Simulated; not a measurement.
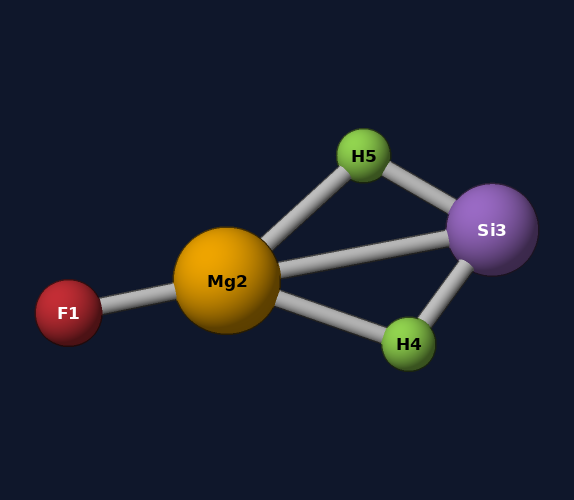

The questions are on Mulliken charges. The species has charge +1 and is a spin singlet. The computed structure is the end point of a PBE-D4/def2-SVP optimisation. No frequency run is at hand to confirm it as a minimum. Properties computed with RKS PBE-D4/def2-SVP.

Q: Which atom carries the highest charge (most positive or least negative)?

A: Mg2 (0.78 e).

Q: And the lowest?

A: F1 (−0.36 e).

Give the Mulliken charges atom by atom.

| atom | value (e) |
| --- | --- |
| F1 | −0.36 |
| Mg2 | 0.78 |
| Si3 | 0.67 |
| H4 | −0.04 |
| H5 | −0.04 |

Mulliken values depend strongly on the basis set and can even reverse the polarity of a bond.

Time and hardware: the run behind this (5 atoms in its input) took 20 s (wall time) on 2 threads of Arm Neoverse V1. The host was shared, so the time is rough. The program was a development build.
